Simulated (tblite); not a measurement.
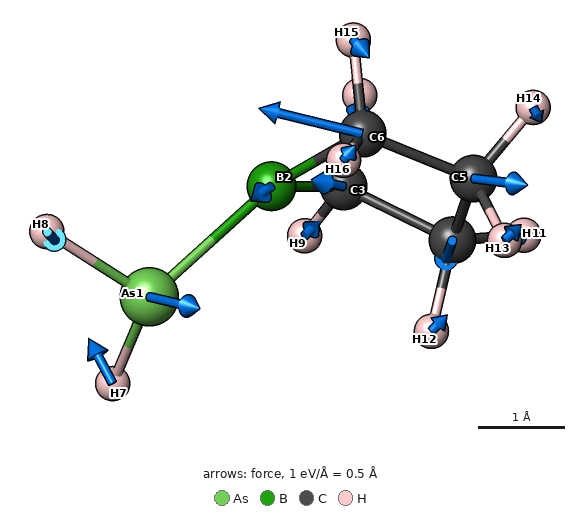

Starting geometry of C₄H₁₀AsB with the computed forces as blue arrows. The picture is a ball-and-stick view, seen from a free direction.

Method: GFN2-xTB geometry optimisation, gas phase (tblite 0.8.0). 

### Is this structure relaxed? If not, where do the atoms go?

It isn't relaxed: the largest force vector, on a C atom, is 2.54 eV/Å. The final displacements have little in common with the starting forces (cosine between the two patterns 0.13). Over 114 geometry steps the energy falls by 139.2 kJ/mol. The largest move after the best rigid fit is that of an H atom, 1.89 Å. By element the largest moves are H 1.89 Å, C 0.67 Å, B 0.52 Å, As 0.52 Å. Among the contacts that change: As–H 1.571 → 1.502 Å, C–C 1.495 → 1.538 Å, As–H 1.543 → 1.502 Å, As–B 2.034 → 2.000 Å. Among the angles between lasting bonds that change: H–As–H 113.5° → 90.4°, B–As–H 114.0° → 94.5°, B–As–H 110.9° → 94.2°. Among other motions, torsion angles change about B–C by about 60°, C–C by about 45°.

Timing: the GFN2-xTB geometry optimisation behind this (16 atoms in its input) took 0.67 s on one thread of Arm Neoverse V1, with a peak memory of 0.18 GiB. The host was shared with other jobs.
